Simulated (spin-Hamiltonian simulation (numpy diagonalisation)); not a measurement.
# Zero-field µSR signal of a muon near ¹⁹F

Without an applied field, a muon's spin precesses in the fields of nearby nuclear moments. The curve is computed for a muon at rest with two ¹⁹F nuclei 1.15 Å away that it sees at an angle of 107°, averaged over a powder.

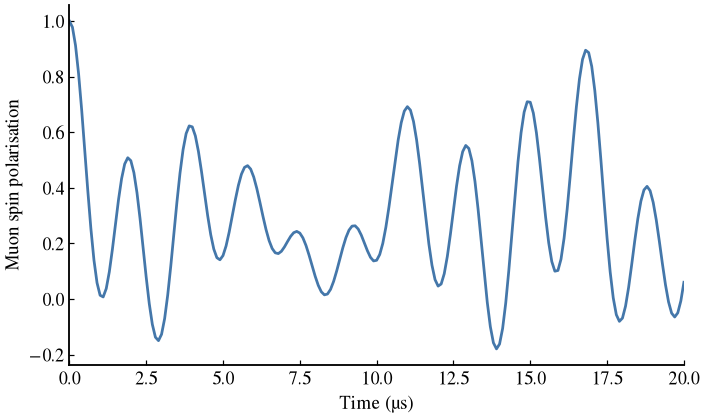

The polarisation first falls to 0.01 at 1.1 µs. Several frequencies overlap in the signal; the strongest parts are near 0.54 and 0.47 MHz. They scale with the dipolar frequency (μ₀/4π) h γ_μ γ_n / r³, 0.240 MHz for the ¹⁹F nuclei, and so with 1/r³: with all distances 1 % longer the oscillation would be about 3 % slower. For this arrangement of nuclei a share of 0.29 doesn't oscillate.
